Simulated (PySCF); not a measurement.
```xyz
18

C     2.4067    0.6312    0.6816
O     1.1132    0.2720    0.3271
C     1.0064   -0.3090   -0.9544
B    -0.5244   -0.6412   -1.2676
O    -1.3348    0.6633   -1.1692
C    -1.8928    1.0198   -0.0879
C    -2.0373    0.1926    1.0221
C    -1.6312   -1.1288    0.8644
O    -1.0615   -1.5790   -0.1757
H     3.0914   -0.2416    0.7046
H     2.3807    1.0775    1.6873
H     2.8398    1.3744   -0.0192
H     1.4073    0.3800   -1.7292
H     1.6199   -1.2338   -1.0162
H    -0.7374   -1.1467   -2.3515
H    -2.3188    2.0347   -0.0918
H    -2.5364    0.5331    1.9266
H    -1.8417   -1.8779    1.6426
```

Geometry: PBE0-D3(BJ)/def2-SVP.

All numbers below come from wB97X-D/def2-SVPD, SCF density, gas phase in PySCF 2.14.0.

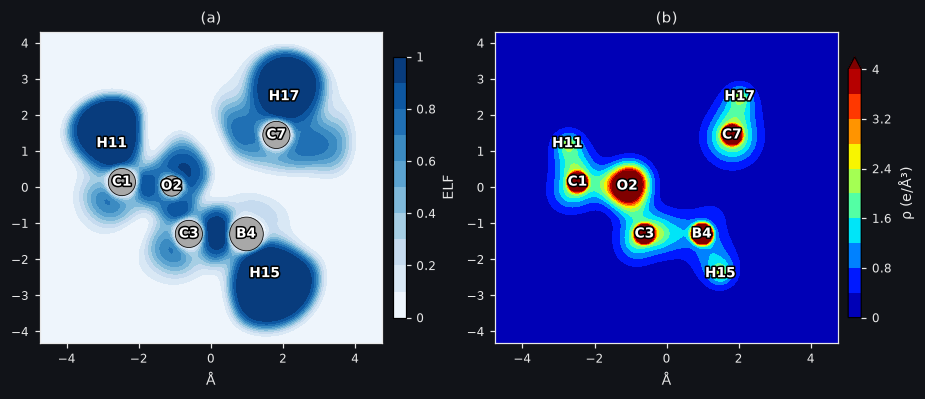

C₅H₉BO₃. (a) ELF; (b) electron density on the plane of atoms C3, B4 and H15. Grey discs cover the atomic cores in the ELF map.

Q: Interpret the plot.

A: The section cuts through C, O, B and H sites. C–B (1.60 Å): the density is about 1.4 e/Å³ at the midpoint; the ELF peaks at about 1 between the atoms; a shared electron pair. C–H (1.09 Å): ρ is about 1.9 e/Å³ halfway; the ELF climbs to about 1 towards the hydrogen, as it does in any bond to H: an ordinary covalent bond to hydrogen. C–O (1.39 Å): ρ at the midpoint is about 2.2 e/Å³, with its minimum of 1.8 e/Å³ about 0.5 Å from C; the ELF peaks at about 0.90 between the atoms (a shared but strongly polarised pair). B–H (1.21 Å): ρ is about 1.2 e/Å³ halfway; the ELF climbs to about 1 towards the hydrogen (a covalent bond by its length).

Cost: the TDDFT wB97X-D/def2-SVPD run behind this (18 atoms in its input) took 14 min of wall time on one thread of Intel Xeon at 2.5 GHz, with a peak memory of 1.2 GiB. The host was shared with other jobs.
